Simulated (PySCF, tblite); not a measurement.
# C₂H₇BrCl₂Si₂: geometry, infrared bands and NMR shifts

Wanted: the infrared bands and NMR shifts of C₂H₇BrCl₂Si₂ (`C[SiH2][Si@H](Br)C(Cl)Cl`), by calculation.

The runs use tblite 0.8.0 and PySCF 2.14.0, with density-fitted response routines of our own; the level of theory stands in each step. All values are computed, except where a source is named. Atoms count from 0, in the outputs and in this text.

## Step 1: The starting structure

14 atoms, charge 0, multiplicity 1; geometry from: force field or distance geometry start.

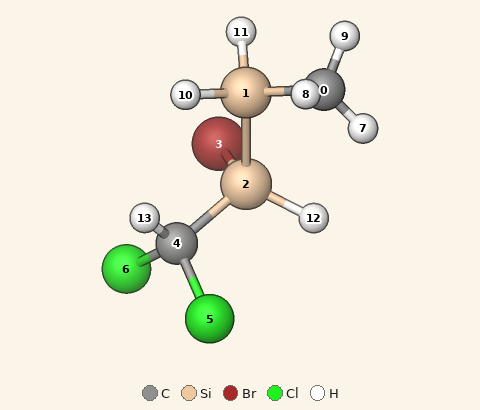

The starting geometry (carbon grey, silicon light orange, bromine red, chlorine green, hydrogen white), atoms numbered.

## Step 2: Optimising the geometry with GFN2-xTB

The job: settings as JSON, then the geometry in Å.

```
{"job": {"kind": "relax", "xc": "GFN2-xTB", "basis": "xTB"}, "charge": 0, "multiplicity": 1}
C     -2.384000    -0.270600     0.161700
Si    -0.902400     0.291000    -0.810400
Si     0.882400     0.656100     0.518500
Br     1.717400     2.678900    -0.079700
C      2.163200    -0.646100     0.133100
Cl     2.327300    -1.832200     1.435100
Cl     3.750100     0.114000    -0.100700
H     -2.244000    -0.231200     1.258600
H     -2.625900    -1.298500    -0.210600
H     -3.246300     0.366900    -0.174800
H     -0.592700    -0.750100    -1.813100
H     -1.184800     1.530600    -1.504800
H      0.490700     0.621400     1.940600
H      1.848300    -1.230800    -0.775600
```

The run is started by

```
$ OMP_NUM_THREADS=1 python probes_run.py task.json out
```

The driver reads the jobs from task.json and runs them one after another.

What it wrote:

```text
step      E/eV     max force
  0    -666.68586    1.538
  1    -666.81489    0.752
  2    -666.88229    0.570
  3    -666.92581    0.578
  4    -666.98028    0.724
  5    -667.01084    0.574
  6    -667.03446    0.464
  7    -667.05088    0.328
  8    -667.06411    0.279
  9    -667.07522    0.289
 10    -667.08444    0.214
 11    -667.09024    0.177
 12    -667.09382    0.165
 13    -667.09670    0.148
 14    -667.09885    0.115
 15    -667.10042    0.091
 16    -667.10180    0.116
 17    -667.10307    0.113
 18    -667.10431    0.107
 19    -667.10543    0.096
 20    -667.10628    0.088
 21    -667.10690    0.076
 22    -667.10743    0.070
 23    -667.10793    0.069
 24    -667.10841    0.062
 25    -667.10887    0.067
 26    -667.10932    0.061
 27    -667.10984    0.076
 28    -667.11057    0.089
 29    -667.11165    0.121
 30    -667.11310    0.159
 31    -667.11469    0.137
 32    -667.11630    0.115
 33    -667.11800    0.119
 34    -667.12017    0.166
 35    -667.12368    0.239
 36    -667.12906    0.263
 37    -667.13673    0.204
 38    -667.14483    0.218
 39    -667.14662    0.354
 40    -667.14834    0.572
 41    -667.16035    0.233
 42    -667.16589    0.202
 43    -667.17833    0.389
 44    -667.18638    0.128
 45    -667.19145    0.187
 46    -667.19672    0.168
 47    -667.20037    0.136
 48    -667.20603    0.176
 49    -667.21242    0.160
 50    -667.21759    0.209
 51    -667.21935    0.236
 52    -667.22372    0.163
 53    -667.22610    0.123
 54    -667.22906    0.152
 55    -667.23099    0.148
 56    -667.23352    0.135
 57    -667.23580    0.147
 58    -667.23847    0.124
 59    -667.24084    0.079
 60    -667.24245    0.092
 61    -667.24319    0.153
 62    -667.24478    0.105
 63    -667.24643    0.139
 64    -667.24893    0.157
 65    -667.25159    0.158
 66    -667.25481    0.131
 67    -667.25772    0.107
 68    -667.25972    0.087
 69    -667.26094    0.096
 70    -667.26239    0.100
 71    -667.26417    0.128
 72    -667.25570    0.362
 73    -667.26719    0.109
 74    -667.26859    0.095
 75    -667.27099    0.093
 76    -667.27177    0.077
 77    -667.27280    0.078
 78    -667.27492    0.076
 79    -667.27642    0.094
 80    -667.27725    0.103
 81    -667.27807    0.099
 82    -667.27906    0.079
 83    -667.27971    0.062
 84    -667.28020    0.038
 85    -667.28045    0.025
 86    -667.28060    0.032
 87    -667.28074    0.031
 88    -667.28086    0.021
 89    -667.28095    0.020
 90    -667.28102    0.022
 91    -667.28113    0.032
 92    -667.28130    0.044
 93    -667.28160    0.058
 94    -667.28201    0.065
 95    -667.28240    0.055
 96    -667.28265    0.039
 97    -667.28282    0.034
 98    -667.28296    0.037
 99    -667.28331    0.049
100    -667.28373    0.071
101    -667.28427    0.063
102    -667.28480    0.056
103    -667.28533    0.060
104    -667.28576    0.050
105    -667.28612    0.043
106    -667.28641    0.048
107    -667.28661    0.033
108    -667.28678    0.032
109    -667.28691    0.029
110    -667.28710    0.030
111    -667.28742    0.036
112    -667.28783    0.041
113    -667.28813    0.028
114    -667.28827    0.029
115    -667.28833    0.019
116    -667.28838    0.020
117    -667.28847    0.023
118    -667.28857    0.029
119    -667.28867    0.024
120    -667.28875    0.027
121    -667.28881    0.023
122    -667.28887    0.017
123    -667.28895    0.015
124    -667.28898    0.016
125    -667.28902    0.015
126    -667.28907    0.014
127    -667.28913    0.018
128    -667.28920    0.020
129    -667.28926    0.019
130    -667.28930    0.016
131    -667.28934    0.015
132    -667.28938    0.018
133    -667.28943    0.020
134    -667.28949    0.022
135    -667.28953    0.017
136    -667.28956    0.014
137    -667.28958    0.012
138    -667.28960    0.011
139    -667.28962    0.007
```

Relaxation path: (not every step is listed)

```csv
step,energy from step 0 (eV),largest force (eV/Å)
0,0.0000,1.5375
1,-0.1290,0.7518
2,-0.1964,0.5699
3,-0.2399,0.5783
4,-0.2944,0.7244
5,-0.3250,0.5744
6,-0.3486,0.4641
7,-0.3650,0.3284
8,-0.3782,0.2792
20,-0.4204,0.0876
32,-0.4304,0.1145
44,-0.5005,0.1281
56,-0.5477,0.1350
68,-0.5739,0.0866
80,-0.5914,0.1035
92,-0.5954,0.0443
104,-0.5999,0.0503
116,-0.6025,0.0197
128,-0.6033,0.0203
134,-0.6036,0.0223
135,-0.6037,0.0172
136,-0.6037,0.0144
137,-0.6037,0.0116
138,-0.6037,0.0108
139,-0.6038,0.0075
```

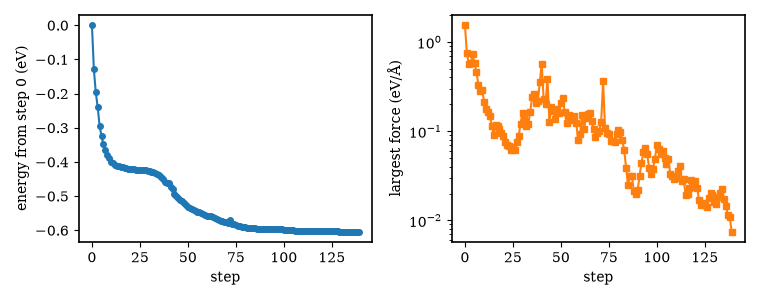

Energy and force, step by step.

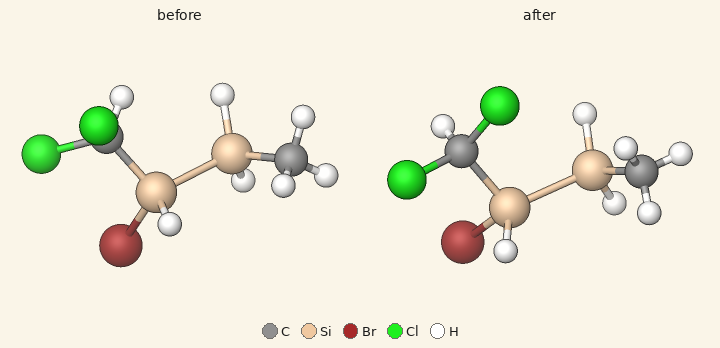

Before and after, at one scale.

Close pairs (by a distance rule), those that changed most:

```csv
bond,before (Å),after (Å),change (Å)
Si1–Si2,2.255,2.329,+0.074
Si2–C4,1.867,1.933,+0.066
C0–H9,1.124,1.086,-0.038
Si2–Br3,2.269,2.231,-0.037
C0–Si1,1.859,1.894,+0.036
C4–H13,1.126,1.090,-0.035
C0–H8,1.120,1.086,-0.033
Si1–H11,1.449,1.469,+0.020
```

The next job starts from the end point, and lists it.

## Step 3: Infrared spectrum with GFN2-xTB

The job: settings as JSON, then the geometry in Å.

```
{"job": {"kind": "ir", "xc": "GFN2-xTB", "basis": "xTB"}, "charge": 0, "multiplicity": 1}
C     -2.287347    -0.418232     0.301668
Si    -1.054730     0.404902    -0.878233
Si     0.912217     0.848814     0.287591
Br     2.054170     2.541942    -0.611710
C      2.148310    -0.627487     0.119229
Cl     1.245200    -2.152277     0.315837
Cl     3.429451    -0.530551     1.352674
H     -2.533470     0.227182     1.140944
H     -1.889753    -1.346501     0.702481
H     -3.214746    -0.654303    -0.211436
H     -0.786844    -0.460392    -2.034053
H     -1.609596     1.672735    -1.370051
H      0.936260     1.182225     1.709611
H      2.650198    -0.688529    -0.846719
```

What it wrote:

```text
mode    cm-1     km/mol
  1      19.4      1.27
  2      33.4      0.10
  3      64.5      1.01
  4      70.9      5.28
  5     104.3     10.14
  6     139.8      0.69
  7     148.7      1.40
  8     166.1      3.57
  9     191.9     23.37
 10     279.8      1.08
 11     384.0     11.58
 12     402.5     34.71
 13     476.3      4.90
 14     544.2     14.95
 15     590.0     67.69
 16     613.4    485.35
 17     646.9     59.51
 18     672.2     14.49
 19     680.6    138.78
 20     755.0     41.61
 21     766.2     90.84
 22     781.1    144.25
 23     822.2     66.93
 24     832.2    207.32
 25    1129.8      8.87
 26    1162.9     39.57
 27    1370.9     15.11
 28    1476.5      0.03
 29    1482.5      1.26
 30    2213.7    283.41
 31    2220.5    159.42
 32    2266.6    202.65
 33    2934.6      7.79
 34    3029.6     16.41
 35    3037.2     22.28
 36    3044.8      8.87
```

Which atoms move in the most intense modes:

```csv
cm⁻¹,km/mol,atoms
613,485.4,"H12 55 %, H11 16 %, H10 14 %"
681,138.8,"H12 68 %, C4 24 %"
766,90.8,"C4 65 %, H13 11 %, Si2 10 %"
781,144.2,"H11 40 %, H10 40 %, Si1 12 %"
832,207.3,"H9 38 %, H8 21 %, C0 15 %"
2214,283.4,"H10 78 %, H11 17 %"
2220,159.4,"H11 80 %, H10 17 %"
2267,202.7,H12 95 %
```

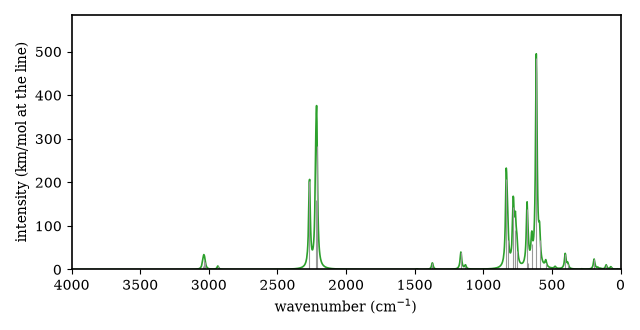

The infrared spectrum from these modes, unscaled. Lines are broadened to a width of 14 cm⁻¹ (Lorentzian).

## Step 4: NMR shieldings: PBE0/pcSseg-1

Same as in step 3 but for these lines:

```diff
@@ -1,2 +1,2 @@
-{"job": {"kind": "ir", "xc": "GFN2-xTB", "basis": "xTB"}, "charge": 0, "multiplicity": 1}
+{"job": {"kind": "nmr", "xc": "PBE0", "basis": "pcSseg-1"}, "charge": 0, "multiplicity": 1}
 C     -2.287347    -0.418232     0.301668
```

Method: GIAO PBE0/pcSseg-1 NMR shielding, non-relativistic, gas phase.

What it wrote:

```text
coarse grid: 60456 points
cycle   1  E = -4152.6692724356  dE = -7.391e-01  |g| = 8.010e-01  |ddm| = 3.580e+00
cycle   2  E = -4152.6230407566  dE =  4.623e-02  |g| = 6.943e-01  |ddm| = 1.076e+00
cycle   3  E = -4152.7150334213  dE = -9.199e-02  |g| = 2.580e-01  |ddm| = 8.716e-01
cycle   4  E = -4152.7315394108  dE = -1.651e-02  |g| = 5.587e-02  |ddm| = 2.702e-01
cycle   5  E = -4152.7321274169  dE = -5.880e-04  |g| = 1.320e-02  |ddm| = 5.337e-02
cycle   6  E = -4152.7321727144  dE = -4.530e-05  |g| = 2.359e-03  |ddm| = 1.391e-02
cycle   7  E = -4152.7321737094  dE = -9.950e-07  |g| = 5.499e-04  |ddm| = 2.708e-03
final grid: 120440 points
cycle   8  E = -4152.7321682718  dE = -6.300e-08  |g| = 5.692e-04  |ddm| = 2.206e-03
cycle   9  E = -4152.7321682766  dE = -4.773e-09  |g| = 6.029e-04  |ddm| = 1.328e-03
cycle  10  E = -4152.7321683297  dE = -5.314e-08  |g| = 4.427e-05  |ddm| = 5.982e-04
cycle  11  E = -4152.7321683302  dE = -4.675e-10  |g| = 1.838e-05  |ddm| = 6.403e-05
converged SCF energy = -4152.7321683302

GIAO shielding tensors (ppm)
atom      isotropic    diamagn.    paramagn.     s11        s22        s33       span
  0 C      195.155     252.391     -57.236    189.223    196.609    199.634     10.411
  1 Si     418.470     879.370    -460.900    388.749    408.505    458.156     69.407
  2 Si     337.305     876.174    -538.868    309.442    327.097    375.377     65.935
  3 Br    2683.095    3124.035    -440.941   2425.957   2771.692   2851.635    425.678
  4 C      108.874     250.916    -142.042     65.385    123.950    137.287     71.902
  5 Cl     730.410    1147.443    -417.034    444.411    739.610   1007.208    562.797
  6 Cl     692.106    1144.370    -452.264    439.660    636.282   1000.376    560.717
  7 H       31.428      29.725       1.703     26.765     29.028     38.492     11.727
  8 H       31.253      30.690       0.563     25.327     30.821     37.610     12.283
  9 H       31.252      27.814       3.438     26.094     27.516     40.145     14.051
 10 H       27.559      28.973      -1.415     24.569     26.226     31.881      7.313
 11 H       27.683      28.638      -0.955     23.285     26.930     32.836      9.551
 12 H       26.208      27.542      -1.333     23.494     24.653     30.478      6.983
 13 H       26.100      29.240      -3.140     22.352     26.652     29.296      6.944
```

Run time: 89 s. Hardware: 1 thread of Arm Neoverse N1, shared host; peak memory 0.95 GiB.

The references, computed at this level on geometries of the same kind, shield at (ppm): 1H TMS 31.72, 13C TMS 186.9, 29Si TMS 349.2, 35Cl HCl 950, 79Br HBr 2622. Their shielding less the atom's gives the shift. The references are single molecules in the gas phase. Atoms listed in one row are averaged.

```csv
atoms,environment,σ (ppm),δ (ppm),δ scaled to CDCl3
C4,sp3 CH bonded to 2 Cl and Si,108.9,78.1,74.3
C0,methyl carbon bonded to Si,195.2,-8.2,-9.9
H13,hydrogen on an sp3 CH bonded to 2 Cl and Si,26.10,5.62,5.40
H12,"hydrogen on a silicon bonded to C, Br, Si",26.21,5.51,–
H10,"hydrogen on a silicon bonded to C, Si",27.56,4.16,–
H11,"hydrogen on a silicon bonded to C, Si",27.68,4.03,–
"H7, H8, H9",hydrogen on a methyl carbon bonded to Si,31.31,0.41,0.49
Si2,"silicon bonded to C, Br, Si, H",337.3,11.9,–
Si1,"silicon bonded to C, Si, 2 H",418.5,-69.3,–
Br3,bromine bonded to Si,2683,-61,–
Cl6,chlorine bonded to C,692,258,–
Cl5,chlorine bonded to C,730,219,–
```

The scaled column applies a straight-line fit of computed shieldings to shifts measured in CDCl3, with any fitted terms for Cl, Br or S neighbours (root-mean-square error 0.16 ppm for H, 1.9 ppm for C).

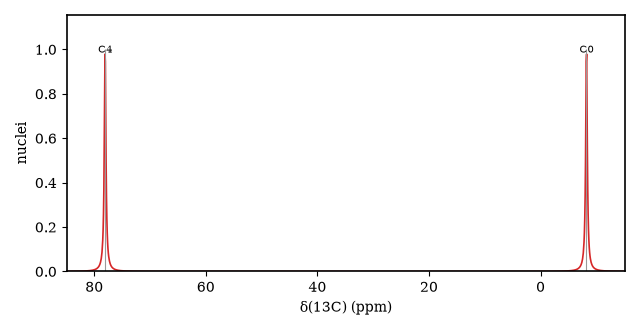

13C lines at the computed shifts, without couplings. Lines are broadened to a width of 0.35 ppm (Lorentzian).

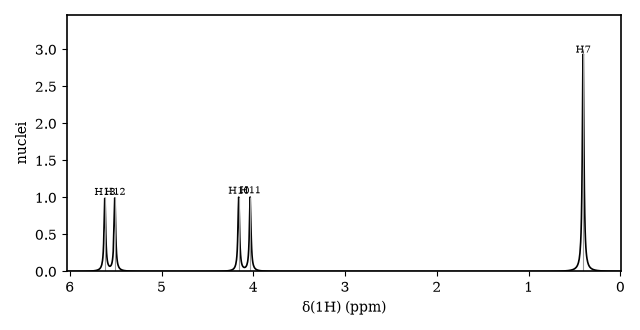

1H lines at the computed shifts, without couplings. Lines are broadened to a width of 0.02 ppm (Lorentzian).

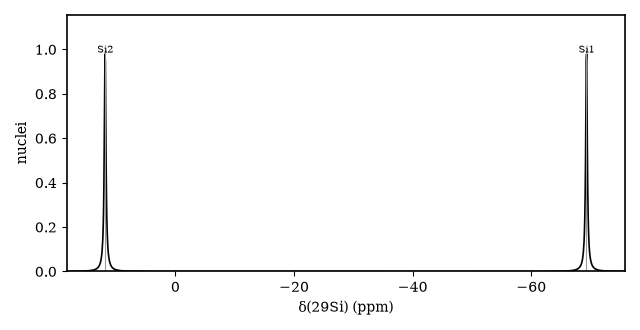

29Si lines at the computed shifts, without couplings. Lines are broadened to a width of 0.32 ppm (Lorentzian).

The run also stored atomic charges by several schemes (e):

```csv
atoms,Mulliken,IAO,Hirshfeld,ESP fit
C0,-0.62,-0.70,-0.21,-0.50
Si1,0.32,0.48,0.26,0.59
Si2,0.64,0.57,0.24,0.02
Br3,-0.36,-0.26,-0.12,-0.13
C4,-0.45,-0.37,-0.06,-0.42
Cl5,-0.08,-0.07,-0.03,-0.02
Cl6,-0.06,-0.06,-0.05,-0.02
```

Mulliken charges:

C0 -0.62; Si1 0.32; Si2 0.64; Br3 -0.36; C4 -0.45; Cl5 -0.08; Cl6 -0.06; H7 0.15; H8 0.15; H9 0.15; H10 -0.03; H11 -0.03; H12 0.00; H13 0.22

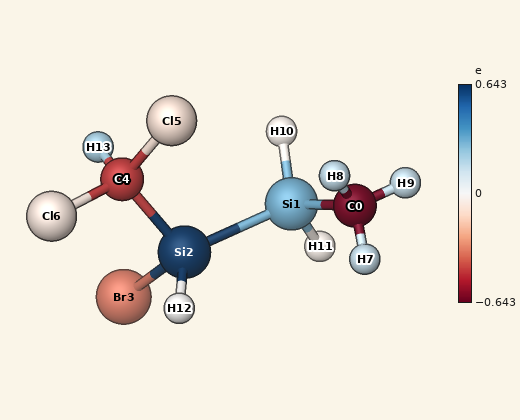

Mulliken charges, as colours on the atoms.

Mayer bond orders: C0–Si1 0.95, Si1–Si2 0.88, Si2–Br3 0.92, Si2–C4 0.73, C4–Cl5 0.97, C4–Cl6 1.00.

The fields below are evaluated on a grid from the run's orbitals.

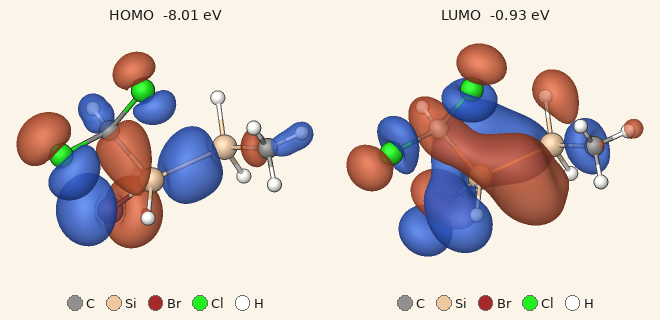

PBE0/pcSseg-1 orbitals near the gap, drawn at the value that encloses 70 % of each; the two colours are the two signs.

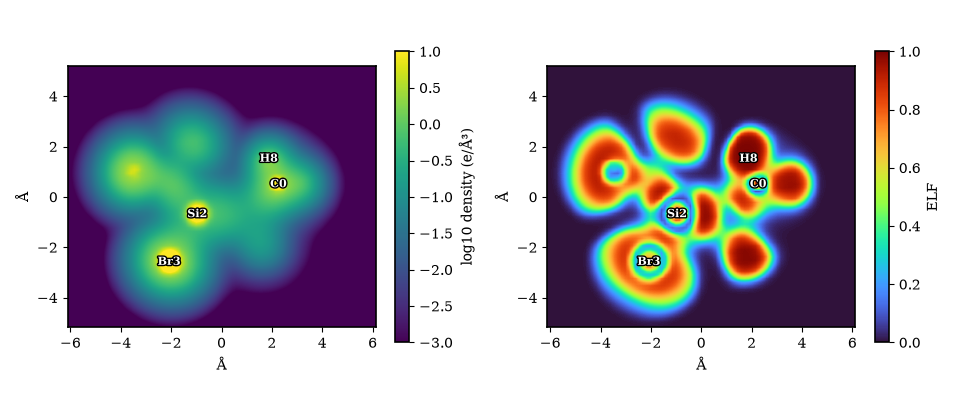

Density (left) and ELF (right) in a plane through or near 4 of the atoms.

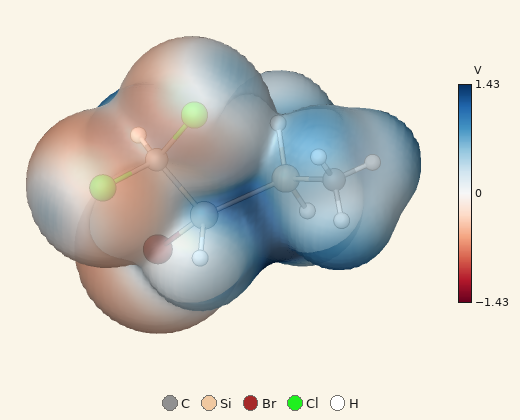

The potential that a unit positive charge feels on the 0.002 e/bohr³ surface, from -0.57 V near Cl6 to 1.43 V near H12.

## Step 5: What came out

| quantity | value |
| --- | --- |
| strongest single infrared mode (GFN2-xTB) | 613 cm⁻¹, 485 km/mol |
| zero-point energy (GFN2-xTB) | 50.8 kcal/mol |
| 13C shifts against TMS (PBE0/pcSseg-1) | 78.1, -8.2 ppm |
| 1H shifts against TMS (PBE0/pcSseg-1, means over atoms taken as alike) | 5.62, 5.51, 4.16, 4.03, 0.41 ppm |
| 29Si shifts against TMS (PBE0/pcSseg-1) | 11.9, -69.3 ppm |
| 79Br shifts against HBr (PBE0/pcSseg-1) | -61 ppm |
| 35Cl shifts against HCl (PBE0/pcSseg-1) | 258, 219 ppm |
| surface potential, least and greatest | -0.57 V and 1.43 V |

Relaxing lowered the energy by 0.604 eV in 139 steps; the close pair that moved most is Si1–Si2, from 2.255 to 2.329 Å. All 36 modes are real, so the xTB geometry is a minimum. The strongest single mode, at 613 cm⁻¹, moves mainly H12. Unscaled tight-binding wavenumbers are off by several per cent, some by more. Its intensities can rank the bands wrongly. C4 stands next to heavy halogen, whose spin-orbit shielding this run leaves out, so the computed shift lies too far downfield, most of all for carbon beside Br or I. The most deshielded hydrogen is H13 (hydrogen on an sp3 CH bonded to 2 Cl and Si), at 5.62 ppm: its carbon carries Cl, an electronegative neighbour. At PBE0/pcSseg-1, counted by nearest atom on the grid, the HOMO lies on Br3 32 %; Cl6 19 %, the LUMO on Si2 24 %; H12 12 %. Spin-orbit coupling is left out, which matters for shieldings and couplings at and beside the heavy atoms.
